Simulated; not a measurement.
# What LaH3 (model cell, started as ReO3 type) distorts into, part 3 of 3

Which phase does LaH3 (model cell, started as ReO3 type) fall into along its unstable mode, and how much energy does it gain?

DFT PBE, scalar-relativistic, plane waves, PAW.

So far. Step 5 (Energy along the mode, all amplitudes (two of the runs …): The lowest of the steps tried is at 0.32 Å, 3.36 meV/atom below the parent; the bottom of the well need not coincide with a step. Step 7 (The new phase in its own primitive cell): The largest force component left is 0.11 meV/Å and the pressure is -0.001 GPa, within the tolerances set. The cell now holds 23.19 Å³/atom. The relaxed cell has a = 4.506, c = 4.567 Å (conventional setting).

The structure was built from a prototype and need not be the compound's stable phase.

## (8) Modes of the new phase, k-mesh 6×6×6

A relaxed structure may still be a saddle point, so its zone-centre modes are computed. The response to a homogeneous field gives the Born charges and the dielectric tensor, and its change with displacement the Raman tensors.

The input, input.yaml:

```yaml
crystal:
  lattice:
    - [4.5061425101, 0.0, 0.0]
    - [0.0, 4.5061425101, 0.0]
    - [0.0, 0.0, 4.5672932976]
  atoms:
    - { symbol: La, position: [0.0, 0.0, 0.0] }
    - { symbol: H, position: [0.0, 0.5, 0.8849654531] }
    - { symbol: H, position: [0.0, 0.0, 0.5] }
    - { symbol: H, position: [0.5, 0.0, 0.1150345469] }
kpoints:
  mp_grid: { grid: [6, 6, 6] }
hamiltonian:
  xc: pbe
scf:
  occupations: { method: fixed }
output:
  eigenvalues: true
phonons:
  method: dfpt
  dielectric: true
  rigid_motions: translations
  raman: true
```

Started as:

```
$ dft run input.yaml --threads 4 --pin off --max-ram 7168MiB --backend cpu --events-out ev --progress --plain --runs-dir out
```

Numbers of over 12 decimals in the logs are rounded to 6 here.

Output:

```text
[...]
Crystal: 4 atoms, lattice volume = 92.740 Å³
Basis set: ecut = 420 eV, 1831 PW (Γ), exchange–correlation on 64×64×64 points (8 copies of the dense FFT grid, shifted against one another)
Bands: 11, of which v1, the nominal top of the filled ones, is band 7 counted from 1 (6 counted from 0)
Symmetry: 8 space group operations
k-points: 112 of 216 (irreducible under 1 space group operation, time reversal used)
[...]
SCF iter   1: F=—  HF=-6298.273528 eV  |F-HF|=—  |Δ(HF+E_count)|=         —  Δρ=7.53e-3  dr2=6.17e-2  ethr=1.77e-3  ⟨swp⟩=3.1  Hψ=5863  notcnv=0  defer=69
[...]
SCF iter   9: F=-6298.254572 eV  HF=-6298.254572 eV  |F-HF|=1.26e-10  |Δ(HF+E_count)|=   5.13e-9  Δρ=1.71e-7  dr2=3.33e-11  ethr=1.00e-12  ⟨swp⟩=9.9  Hψ=8287  notcnv=0
SCF 1 converged in 9 iterations: F = -6298.254572 eV  dr2 = 3.33e-11
[...]
DFPT response loops at Γ: preconditioner auto → none (the input reference at scf.mixing.eps_inf says where Resta's filter doesn't serve); β = 0.50; Broyden in place of MSR1
── the response to a field inside a basis, on 8×8×8 k-points: an SCF that follows is theirs, and a resumed run solves both again ──
Bands: 8, of which v1, the nominal top of the filled ones, is band 7 counted from 1 (6 counted from 0)
k-points: 40
[...]
Eigensolver: Dense (40 Hₖ)
SCF iter   1: F=—  HF=-6298.255613 eV  |F-HF|=—  |Δ(HF+E_count)|=         —  Δρ=2.08e-4  dr2=7.75e-6  ethr=1.00e-1
[...]
SCF iter   6: F=-6298.255624 eV  HF=-6298.255624 eV  |F-HF|=1.16e-10  |Δ(HF+E_count)|=  7.99e-10  Δρ=1.16e-7  dr2=2.41e-11  ethr=4.29e-12
SCF 1 converged in 6 iterations: F = -6298.255624 eV  dr2 = 2.41e-11
[...]
SCF converged after 9 iterations
Free energy (F): -6298.254572 eV
[...]
Internal energy: -6298.254572 eV  (E = F + TS)
E sigma→0 (E₀):  -6298.254572 eV
Fermi energy:    1.398294 eV
[...]
--- Band table (eV; the first three rows and the last of 112) ---
  k-point 0: bands = [... 3 lower, -13.7794, -1.6020, -0.7629, -0.5720, 4.4152, 4.4440, 4.4440, 4.4937]
  k-point 1: bands = [... 3 lower, -13.8358, -1.4144, -0.7536, -0.3025, 4.3968, 4.4454, 4.4454, 4.4608]
  k-point 2: bands = [... 3 lower, -13.8324, -1.1343, -0.7312, 0.4925, 4.3459, 4.3880, 4.4482, 4.4482]
  k-point 111: bands = [... 3 lower, -13.9621, 0.8499, 0.8499, 1.3983, 3.5898, 4.0525, 4.0525, 4.4143]
--- Phonons (Γ-DFPT): 7 representative perturbations + reference, on 112 of 216 k-points (Σ response iterations 22) ---
  k mesh reduced under 1 symmetry operation, with k and −k counted as one. Each operation leaves every solved perturbation unchanged. A smaller set is not considered because the run solves the response to a homogeneous field
  ASR residual: 2.049e-4 → 0.000e0 eV/Å²; symmetrization residual: 7.907e-7 eV/Å²
  ASR residual per site (eV/Å²): 2.05e-4 6.87e-5 4.37e-5 6.87e-5
[...]
ε∞ (high-frequency dielectric tensor):
        3.301467     0.000000    -0.000000
        0.000000     3.301467     0.000000
       -0.000000     0.000000     3.403285
  softest optical mode at Γ: -220.51 cm⁻¹; the repairs (sum rule, projections) moved no ω² at Γ by more than (4.59 cm⁻¹)²
  Born effective charges Z* (e; rows j = field, columns β = displacement):
    site 0:
         3.08331    0.00000    0.00000
         0.00000    3.08331    0.00000
         0.00000    0.00000    3.06358
    site 1:
        -0.63482    0.00000   -0.00000
         0.00000   -1.82637    0.00000
        -0.00000    0.00000   -0.56503
    site 2:
        -0.62213    0.00000   -0.00000
         0.00000   -0.62213    0.00000
        -0.00000    0.00000   -1.93352
    site 3:
        -1.82637    0.00000   -0.00000
         0.00000   -0.63482    0.00000
        -0.00000    0.00000   -0.56503
  Z* charge neutrality: 9.626e-3 e pre-enforcement
  solved inside a basis spanned on kpoints, on 8×8×8 k-points transformed towards the longest dipole: ε∞ is read to err by 1.4e-2, Z* by 2.5e-2 e (field_mesh: kpoints solves on kpoints); Z* is corrected for what the basis lacks
  Raman tensors (in the event stream and the table raman_tensors.tsv): an entry may err by 2.9e-1 Å², one of the second-order susceptibility by 4.2e-1 pm/V (basis, points and sum rule); their sum over the sites missed zero by 4.301e-5 Å² ahead of its enforcement
  optical modes at Γ without the LO–TO term, one row a degenerate level:
      ω (cm⁻¹)  modes    IR ((D/Å)²/amu)  static Raman (Å⁴/amu)  depolarisation
       -220.51      2             0.2141                14.2977           0.750
        168.15      2            39.6790                 9.8148           0.750
        486.19      1             0.0000               242.2846           0.177
        502.05      1            15.3933                23.8809           0.750
       1131.01      2           152.1181               178.1091           0.750
       1188.02      1            86.3451                 1.0724           0.750
  optical modes at Γ + LO–TO along q̂ = [1.0000, 0.0000, 0.0000]:
      ω (cm⁻¹)  modes    IR ((D/Å)²/amu)  static Raman (Å⁴/amu)  depolarisation
       -220.51      1             0.1071                 7.1488           0.750
       -219.98      1             0.0104                 8.0862           0.750
        168.15      1            19.8395                 4.9074           0.750
        351.17      1             9.1319                 0.2532           0.750
        486.19      1             0.0000               242.2846           0.177
        502.05      1            15.3933                23.8809           0.750
       1131.01      1            76.0590                89.0545           0.750
       1188.02      1            86.3451                 1.0724           0.750
       1361.13      1            86.8633                39.6816           0.750
  optical modes at Γ + LO–TO along q̂ = [0.0000, 1.0000, 0.0000]:
      ω (cm⁻¹)  modes    IR ((D/Å)²/amu)  static Raman (Å⁴/amu)  depolarisation
       -220.51      1             0.1071                 7.1488           0.750
       -219.98      1             0.0104                 8.0862           0.750
        168.15      1            19.8395                 4.9074           0.750
        351.17      1             9.1319                 0.2532           0.750
        486.19      1             0.0000               242.2846           0.177
        502.05      1            15.3933                23.8809           0.750
       1131.01      1            76.0590                89.0545           0.750
       1188.02      1            86.3451                 1.0724           0.750
       1361.13      1            86.8633                39.6816           0.750
  optical modes at Γ + LO–TO along q̂ = [0.0000, 0.0000, 1.0000]:
      ω (cm⁻¹)  modes    IR ((D/Å)²/amu)  static Raman (Å⁴/amu)  depolarisation
       -220.51      2             0.2141                14.2977           0.750
        168.15      2            39.6790                 9.8148           0.750
        486.19      1             0.0000               242.2846           0.177
        565.55      1             6.3985                34.3932           0.750
       1131.01      2           152.1181               178.1091           0.750
       1425.17      1            95.3399                 9.4859           0.750
```

Wall time 52 s (4 threads of Arm Neoverse V2, shared host); peak memory 0.97 GiB; 3.3 min of CPU time.

Numbers from this step:

```
sum-rule residual before enforcement                    : 2.05e-4 eV/Å²
miss of the charge sum rule                             : 0.009626 e
estimated error of the dielectric tensor                : 0.01358
estimated error of the Born charges                     : 0.02467 e
point group                                             : -42m
highest optical mode at the zone centre (no LO-TO term) : 1188 cm⁻¹
lowest optical zone-centre mode                         : -220.5 cm⁻¹
mean high-frequency dielectric constant                 : 3.335
largest Born charge (third of the trace)                : 3.077 e
top of the zone-centre spectrum with the field          : 1425 cm⁻¹
```

Without the LO-TO term. Patterns of degenerate modes are one choice out of their space. Modes at Γ, with each element's share of the kinetic energy (negative means imaginary):

```csv
mode,frequency (cm⁻¹),symmetry,La %,H %
1,-220.5,E,0,100
2,-220.5,E,0,100
3,0.0,acoustic,98,2
4,0.0,acoustic,98,2
5,0.0,acoustic,98,2
6,168.2,E,1,99
7,168.2,E,1,99
8,486.2,A1,0,100
9,502.1,B2,1,99
10,1131.0,E,1,99
11,1131.0,E,1,99
12,1188.0,B2,1,99
```

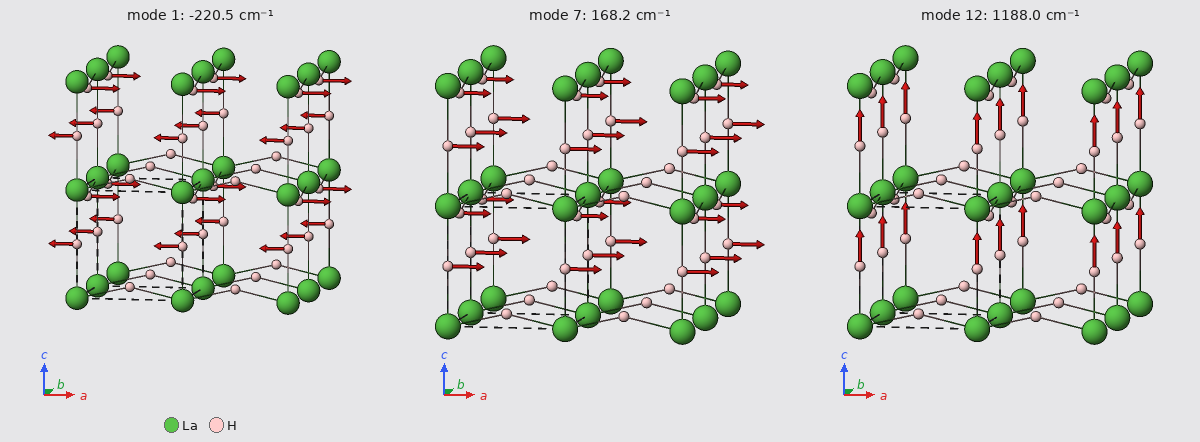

Displacement patterns of modes 1, 7 and 12 at Γ; arrows are exaggerated. 2×2×2 cells are drawn. Some periodic images of atoms are drawn too.

Optical modes at the zone centre, without and with the macroscopic field of the longitudinal modes; each column is sorted by frequency, so a row need not hold one and the same mode. Modes with and without the field, by row:

```csv
rank among optical modes,no field (cm⁻¹),"q along (1, 0, 0) (cm⁻¹)","q along (0, 0, 1) (cm⁻¹)"
1,-220.5,-220.5,-220.5
2,-220.5,-220,-220.5
3,168.2,168.2,168.2
4,168.2,351.2,168.2
5,486.2,486.2,486.2
6,502.1,502.1,565.5
7,1131,1131,1131
8,1131,1188,1131
9,1188,1361,1425
```

Born charge (rows field, columns displacement) (e), principal values of the symmetric part by kind of site:

```csv
atom,atoms with these values,low,middle,high,mean
La1,1,3.06,3.08,3.08,3.08
H2,2,-1.83,-0.63,-0.56,-1.01
H3,1,-1.93,-0.62,-0.62,-1.06
```

In full for La1:

```
3.08 0.00 0.00
0.00 3.08 0.00
0.00 0.00 3.06
```

High-frequency dielectric tensor:

```
3.30 0.00 0.00
0.00 3.30 0.00
0.00 0.00 3.40
```

Transverse modes; imaginary modes are left out. Lines of the infrared spectrum (strongest = 100):

```csv
position (cm⁻¹),label,relative intensity
168,E,26
486,A1,0.0
502,B2,10
1131,E,100
1188,B2,57
```

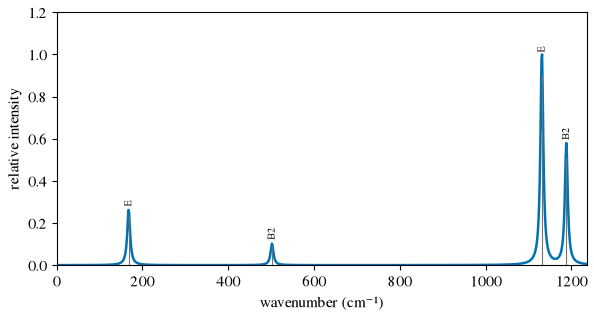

The infrared spectrum, broadened with Lorentzians of width 8 cm⁻¹; bars mark the lines.

Activity x (w_L - w)^4 (n + 1)/w, 532 nm, 300 K; imaginary modes are left out; the tensors are static ones, while 532 nm light lies above the computed direct gap, where resonance would change the heights; modes without the macroscopic field alone. Lines of the Raman spectrum (strongest = 100):

```csv
position (cm⁻¹),label,relative intensity
168,E,20
486,A1,100
502,B2,9.4
1131,E,25
1188,B2,0.1
```

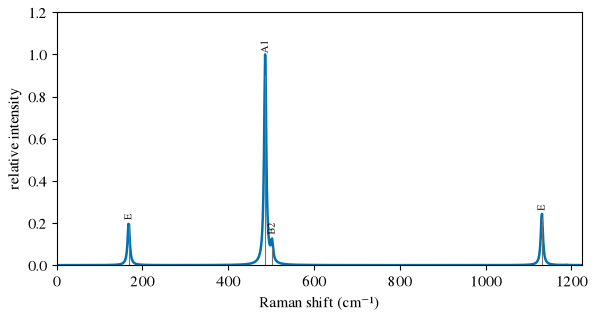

The Raman spectrum, broadened with Lorentzians of width 6 cm⁻¹; bars mark the lines.

Before it was imposed, the acoustic sum rule was missed by 2.0e-4 eV/Å² and the charge sum rule by 0.0096 e. Small misses are needed for a sound result but don't prove that mesh and cutoff are converged. The lowest optical mode is imaginary, 220.5i cm⁻¹, so the energy falls along it.

## (9) Results

| Quantity | Value |
| --- | --- |
| unstable mode of the parent | q = (0, 0, 0), 254i cm⁻¹ |
| depth at the lowest point sampled | 3.36 meV/atom |
| largest atomic shift at that point | 0.32 Å |
| space group reached (within 0.01 Å) | P-4m2 |
| energy gained over the parent (first relaxation, on the mesh of the frozen mode) | 7.95 meV/atom |
| volume per atom, phase reached | 23.2 Å³ |
| gap on the k-mesh, phase reached | 1.81 eV |
| lowest optical zone-centre mode, phase reached | -221 cm⁻¹ |
| highest optical mode at the zone centre (no LO-TO term), phase reached | 1188 cm⁻¹ |

**Reading.** Along this mode the structure falls into P-4m2, 7.95 meV/atom below the parent. At the parent's cell the well is 3.363 meV/atom deep on the steps tried, with its lowest point at a shift of 0.32 Å. Relaxing atoms and cell changes the gain by +4.59 meV/atom against the lowest step (energies at zero smearing). The new phase still has an imaginary mode at the zone centre of its cell, so it is a saddle point on the way to a lower structure. Of the 6 patterns followed to their end from this parent, this one ends 229 meV/atom above the lowest, Cmcm. Each path keeps the symmetry of its pattern, so a lower phase may lie along a pattern not tried. Spin-orbit coupling is left out, which can matter for the heavy elements here. The starting cell was built on a prototype and not taken from a measurement, so the phase need not exist.

[Logs are printed without paths, hosts, clocks, repeated set-up lines and the standing remarks that a program may print on its own settings, such as how far it seeks lower states.]

[Hosts, paths, dates, database ids (printed as entryN), source tags and the programs' standing remarks are cut or masked in the printed files.]
